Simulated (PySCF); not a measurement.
C₆H₃F₁₁

The calculation's input:

```
{"job": {"xc": "PBE0", "basis": "6-31G*", "kind": "nmr", "pop": true}, "charge": 0, "multiplicity": 1}
F     -3.516310     0.435237    -1.027592
C     -3.213467    -0.415843    -0.038901
F     -4.182166    -0.325736     0.884580
C     -1.852701    -0.044523     0.602787
F     -1.614517    -0.906450     1.619784
F     -1.884316     1.186325     1.146327
C     -0.658517    -0.136900    -0.395976
F     -0.871375     0.708626    -1.419691
F     -0.676101    -1.384264    -0.922979
C      0.663829     0.160414     0.316015
C      1.878495     0.044151    -0.607581
F      2.006594    -1.198875    -1.114654
F      1.799894     0.885794    -1.656641
C      3.184319     0.376261     0.175836
F      4.262182     0.290463    -0.585365
F      3.122768     1.611872     0.676856
F      3.331466    -0.461304     1.205159
H     -3.185918    -1.444782    -0.432171
H      0.783263    -0.550870     1.137826
H      0.617428     1.181081     0.705862
```

Run with:

```sh
OMP_NUM_THREADS=1 python ens_run.py task.json out
```

Geometry: GFN2-xTB.

All numbers below come from PBE0/6-31G*, SCF density, gas phase, non-relativistic (PySCF 2.14.0).

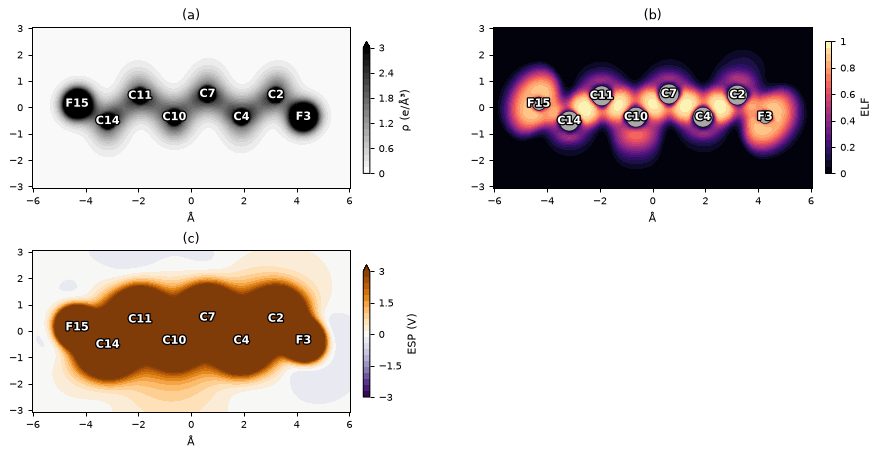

Figure 1. (a) electron density; (b) electron localisation function; (c) molecular electrostatic potential on the plane of atoms C7, C10 and C11. Grey discs cover the atomic cores in the ELF map.

Describe what can be read from this map.

- Atoms in the plane: C and F.
- C–F (1.32 Å): the density is about 2.5 e/Å³ at the midpoint; the ELF peaks at about 0.85 between the atoms; a shared but strongly polarised pair.
- C–C (1.53 Å): the density is about 1.7 e/Å³ at the midpoint; the ELF peaks at about 0.95 between the atoms; a covalent bond.
- The ELF also peaks beside F3 and F15, away from the bonds: lone-pair regions.
- In this plane, outside the dense part of the molecule, the potential is most negative (−0.4 V) near F3.

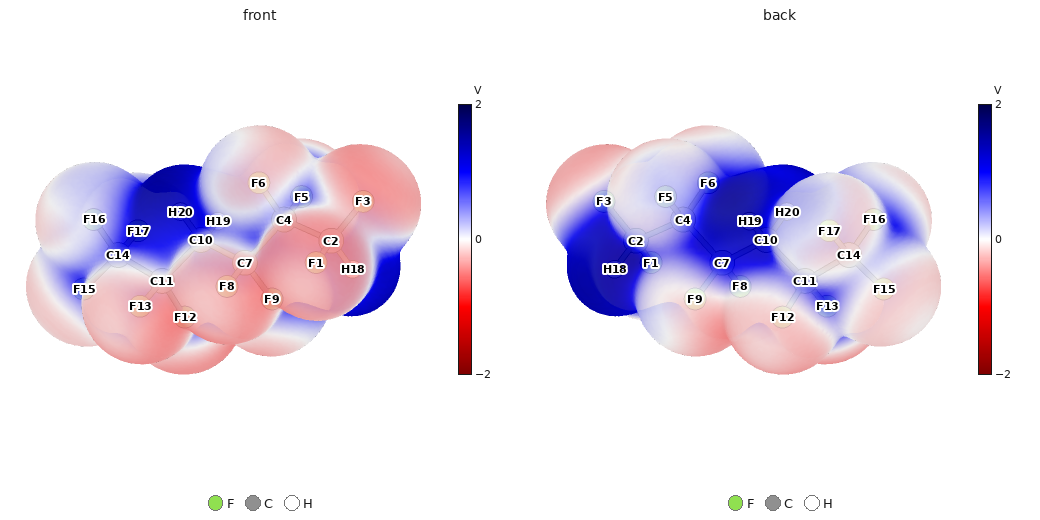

Figure 2. The electrostatic potential painted on the density surface at 0.002 e/bohr³, seen from the front and from behind; the colour scale runs from red (negative) to blue (positive).

Describe the electrostatic potential map.

The most negative region (about −0.5 V) lies over the F atoms, the most positive (about +1.5 V) over H18, H19 and H20.

What dipole moment does the calculation give?

Its dipole moment is 1.16 D.

The PBE0/6-31G* NMR shielding run behind this (20 atoms in its input) took 86 s of wall time on one thread of Arm Neoverse V2, with a peak memory of 1.2 GiB. The host was shared with other jobs, which can slow a run.
